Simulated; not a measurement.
A series of calculations on Si2H5F and related structures

## 1. Relaxation

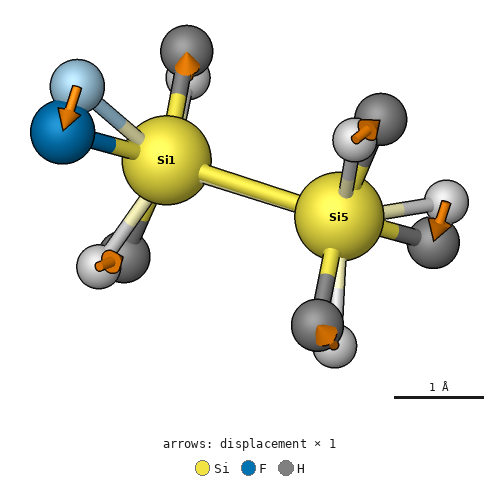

A relaxation of Si₂H₅F. The starting structure is drawn faded, the final one solid; orange arrows show the displacements, at their true length. The two geometries are superimposed by the best rigid fit.

The picture is a ball-and-stick view, seen at a tilt.

It is one of the separated products of a reaction.

All numbers below come from RKS PBE0-D4/def2-TZVP. (force threshold 0.005 eV/Å; at most 200 steps)

Q: Describe the change and its energy.

A: After 10 accepted moves (11 points after the start) the energy has fallen by 0.167 eV. Largest force component: 1.9 eV/Å at the start, 0.0041 eV/Å at the end. The line search rejected the trial step at point 5 of the run, counted from 0. The atom that moves furthest after the best rigid fit is the F atom (0.54 Å). By element the largest moves are F 0.54 Å, H 0.50 Å, Si 0.07 Å. Some distances before and after: F–Si 1.688 → 1.607 Å, Si–Si 2.333 → 2.342 Å, H–Si 1.481 → 1.486 Å. Among the angles between lasting bonds that change: F–Si–H 99.3° → 107.7°, H–Si–Si 114.8° → 111.4°, H–Si–H 111.6° → 109.3°. Among other motions, torsion angles change about Si–Si by about 40°. The run took 16 s on 4 threads of Arm Neoverse V1 (shared host).

## 2. Relaxation

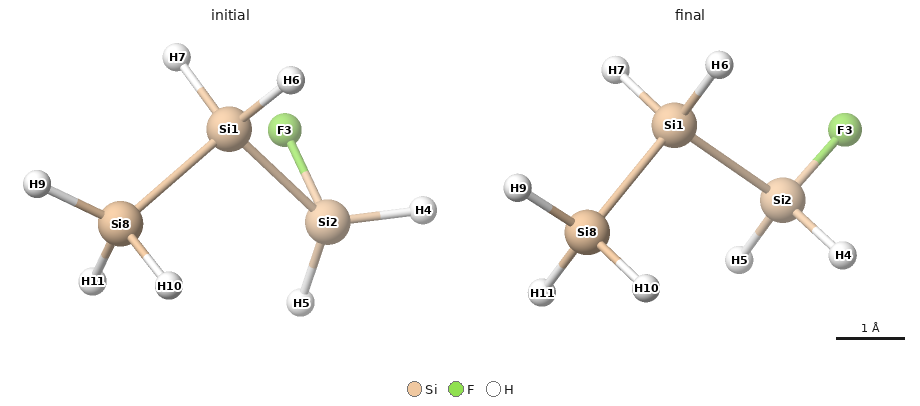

The structure of Si3H7F (started from a transition state, displaced along its imaginary mode) before (left) and after (right) a relaxation, at one scale.

Style: ball-and-stick. Shown at a tilt.

Method: RKS PBE0-D4/def2-TZVP.

Input
```yaml
crystal:
  periodic: [false, false, false]
  atoms:
    - {symbol: Si, position_ang: [-0.894303, 0.108827, -0.273381]}
    - {symbol: Si, position_ang: [0.771481, 1.622978, -0.398987]}
    - {symbol: F, position_ang: [-0.053192, 1.125105, -1.842324]}
    - {symbol: H, position_ang: [0.717998, 3.061023, -0.574874]}
    - {symbol: H, position_ang: [2.221733, 1.267326, -0.653181]}
    - {symbol: H, position_ang: [-1.974840, 0.947011, 0.324014]}
    - {symbol: H, position_ang: [-1.514674, -0.554528, -1.470339]}
    - {symbol: Si, position_ang: [-0.044419, -1.641955, 1.031015]}
    - {symbol: H, position_ang: [-0.832330, -2.917554, 1.187112]}
    - {symbol: H, position_ang: [0.336341, -1.058913, 2.363228]}
    - {symbol: H, position_ang: [1.266205, -1.959221, 0.307619]}
basis:
  gaussian: {orbitals: def2-TZVP}
hamiltonian: {xc: pbe0, dispersion: d4}
relax: {f_tol: 0.005, max_steps: 200}
```

Launched with:
```bash
dft run in.yaml --threads 4 --pin off --events-out ev --progress --plain --max-ram 9574MiB
```

Question: What changed between the two?

Answer: The largest move after the best rigid fit is that of F3, 1.51 Å. By element the largest moves are F 1.51 Å, H 1.20 Å, Si 0.48 Å. Among the contacts that change: Si1–F3 2.050 → 3.277 Å, Si2–F3 1.735 → 1.606 Å, Si1–Si2 2.255 → 2.339 Å, Si8–H11 1.530 → 1.487 Å. Bond angles that change, for instance: Si1–Si2–F3 60.2° → 111.0°, Si1–Si2–H4 130.2° → 110.7°, Si2–Si1–H7 123.9° → 109.9°. Over 24 accepted moves (26 points after the start) the energy falls by 48.8 kcal/mol. The largest force component goes from 1.5 to 0.0026 eV/Å. The line search rejected the trial steps at points 7, 16 of the run, counted from 0. The forces were under the threshold at step 21 (counted from 0), but the run went on from there.

## 3. Reaction

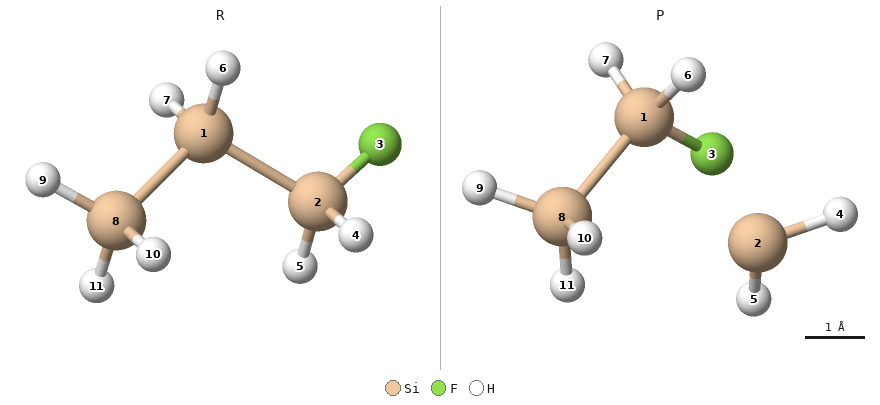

Reactant (R) and product (P) of one elementary step of Si$_{3}$H$_{7}$F. A ball-and-stick model, seen at a tilt.

Stationary points at PBE0-D4/def2-TZVP, single-point energies with CCSD(T)/CBS (def2-TZVPP where no basis is named). The energies are electronic, without zero-point or thermal terms, and both ends are the minima reached downhill from the saddle, with any fragments still in contact. CCSD(T)/CBS stands for a frozen-core estimate: MP2 correlation extrapolated from def2-TZVPP and def2-QZVPP, CCSD(T) minus MP2 from the smaller set.

**What is the transition state like, and how high is the barrier?**

Counted by bonded pieces, R holds Si₃H₇F and P holds SiH₂ + Si₂H₅F. From R over the saddle to P, a bond forms: Si1–F3 (3.28 → 1.81 → 1.69 Å). Bonds break: Si1–Si2 (2.34 → 2.55 → 2.89 Å), Si2–F3 (1.61 → 1.88 → 2.05 Å). The saddle has one imaginary mode, 204i cm⁻¹. With CCSD(T)/CBS the barrier is 226.4 kJ/mol from R and 12.0 kJ/mol from P, and P lies 214.4 kJ/mol above R.

The saddle point in the same view, with dashed sticks for the bonds that form or break:

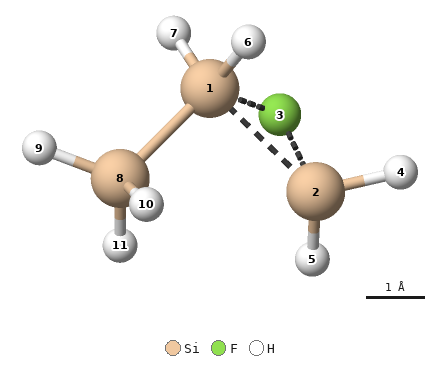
